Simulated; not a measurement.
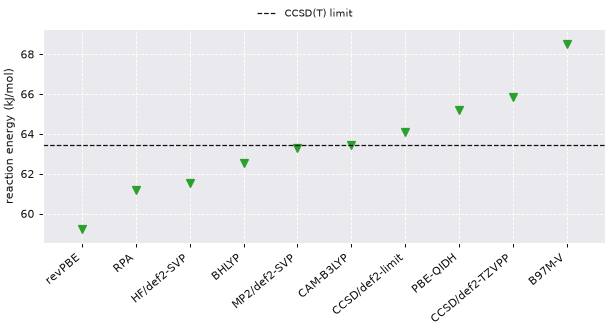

Electronic reaction energy of CH₄Cl₂SSi (C[Si](S)(Cl)Cl) → CH₄Cl₂SSi (CS[SiH](Cl)Cl) (SMILES in brackets) at several levels (functionals in def2-TZVPP unless a basis is named), isolated molecules at PBE0-D4 triple-zeta geometries, minima by their frequencies, no zero-point or thermal terms. The line is frozen-core CCSD(T) at the basis limit (MP2 extrapolated from triple and quadruple zeta, plus CCSD(T) less MP2 in a smaller set). RPA and PBE-QIDH hold a correlation term that converges slowly with the basis, so part of the distance to the limit is basis error. No dispersion term is added to revPBE, BHLYP, CAM-B3LYP and PBE-QIDH. The distance of HF/def2-SVP, MP2/def2-SVP and CCSD/def2-TZVPP to the limit includes basis error.

> Which level comes closest to the line (CCSD(T) limit), and which misses most?

Closest CAM-B3LYP (63.4 kJ/mol), against 63.4 kJ/mol; farthest B97M-V (68.5 kJ/mol).

> What do zero-point energy and temperature add?

Zero-point change 3.8 kJ/mol; at 298.15 K and 1 bar the CCSD(T) limit plus thermal terms gives an enthalpy of reaction of 66.4 and a free energy of 65.9 kJ/mol (harmonic PBE0-D4 modes, ideal gas).

Note: one conformer of each flexible molecule.
